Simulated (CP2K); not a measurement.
# Dimethylamine: bond lengths and angles

Dimethylamine (C₂H₇N), its geometry optimised with PBE in CP2K. Hydrogen atoms carry no label.

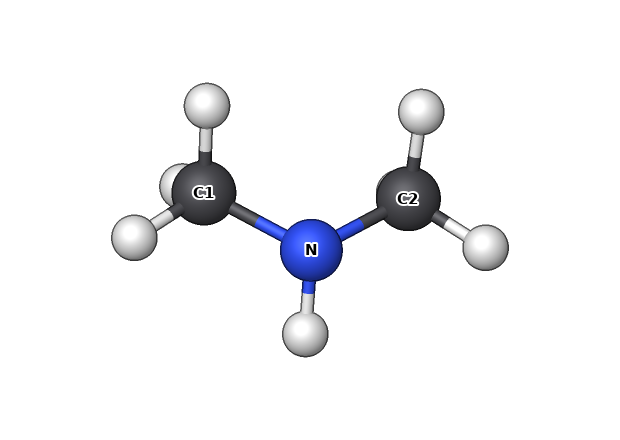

| bond | length (Å) |
| --- | --- |
| C1–N | 1.460 |
| N–C2 | 1.460 |

| angle | degrees |
| --- | --- |
| C1–N–C2 | 113.4 |

Run time: 1.9 min on 2 threads of Arm Neoverse V2, shared host (CP2K, relaxation, PBE, C2H7N, 10 atoms, basis TZV2P-MOLOPT).
